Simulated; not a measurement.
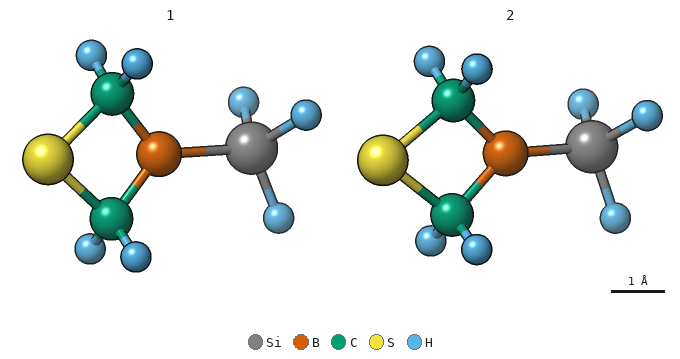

Two geometries of C2H7BSSi, drawn at one scale. One is the start of a relaxation, the other its converged end. A ball-and-stick model, seen at a tilt.

All numbers below come from RKS PBE0-D4/def2-SVP. Set-up: no spin polarisation; force threshold 0.015 eV/Å; at most 40 steps.

Q: Which of the two is the end point?

A: Structure 1 is the relaxed one. The run was meant to prepare an end point of a later path (torsion) calculation, from a guessed geometry; whether the relaxed structure still is that end point isn't judged here. An H atom moves most after the best rigid fit: 0.15 Å. Largest moves by element: H 0.15 Å, B 0.14 Å, C 0.13 Å, S 0.10 Å, Si 0.06 Å. Some distances before and after: B–Si 1.918 → 2.026 Å, H–Si 1.410 → 1.500 Å, C–H 1.151 → 1.104 Å, B–C 1.618 → 1.577 Å. Bond angles that change, for instance: C–B–C 86.7° → 98.4°, B–C–S 101.7° → 90.1°, B–C–S 99.5° → 90.3°. After 4 accepted moves (5 points after the start) the energy has fallen by 76.0 kJ/mol. Largest force component: 3.3 eV/Å at the start, 0.0061 eV/Å at the end. The line search rejected the trial step at point 4 of the run, counted from 0.

The PBE0-D4/def2-SVP relaxation behind this (12 atoms in its input) took 24 s of wall time on 2 threads of Arm Neoverse V1, with a peak memory of 0.26 GiB. Launch command: `dft run input.yaml --threads 2 --pin off --max-ram 3072MiB --backend cpu --events-out ev --progress --plain --runs-dir out`. The host was shared, and the program was a development build.
